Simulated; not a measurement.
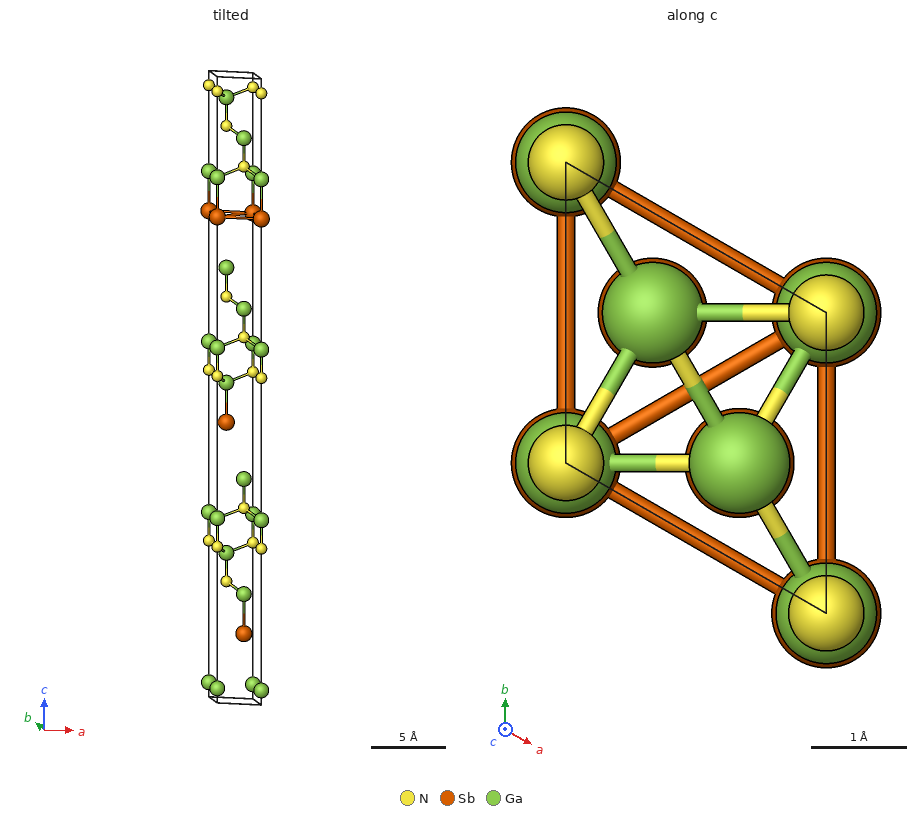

The image is a ball-and-stick drawing of a crystal, viewed slightly off an axis and along the c axis. The frame is the conventional unit cell; atoms at its boundary are shown with their periodic copies.

Ga₄SbN₃, space group R3m (No. 160), a = 3.165 Å, b = 3.165 Å, c = 42.781 Å, α = 90.00°, β = 90.00°, γ = 120.00°. Its origin is a structure type filled with these elements by a generator (whether the compound takes this form wasn't checked). Earlier steps of the study, as a rule a relaxation of our own, may have changed the cell and positions, so they can lie some per cent off the listed ones. It was run through an electronic-structure code as a DFT input.

This one geometry was computed with an electronic-structure code (DFT, plane waves, PAW) at three levels of theory: PBE with spin-orbit coupling, PBE and r2SCAN. It was relaxed beforehand with r2SCAN.

Question: Which level gives the highest pressure at this volume, and what does that say about its equilibrium volume?

Answer: Highest: PBE with spin-orbit coupling (4.0 GPa) and PBE (4.0 GPa), which points to the largest equilibrium volume. Lowest, with the smallest volume: r2SCAN (0.0 GPa). Levels within 0.5 GPa of each other can't be told apart.

Question: How does the band gap change with the level of theory?

Answer: All levels give a metal, though semilocal functionals underestimate gaps and can close a small one.

Question: Collect the results in a table.

Answer:
| level | cutoff (eV) | k-mesh of the run's cell | gap (eV) | pressure (GPa) |
| --- | --- | --- | --- | --- |
| PBE with spin-orbit coupling | 420 | 10×10×10 | metal | 4.0 |
| PBE | 420 | 10×10×10 | metal | 4.0 |
| r2SCAN | 500 | 10×10×10 | metal | 0.0 |

Gaps are taken on the k-mesh, the band path or extra points of each run.

Time and hardware: 3 timed runs behind this (inputs of 8 atoms) needed 10 to 46 s of wall time each, on 4 threads of AMD EPYC 9R45 (Zen 5). Among them: PBE band structure, 10 s; r2SCAN single point, 14 s. Launch command: `dft run input.yaml --threads 4 --pin off --max-ram 6451MiB --backend cpu --events-out ev --progress --plain --runs-dir out`. Each time covers all that its run computed. The hosts were shared with other jobs. The program was a development build.
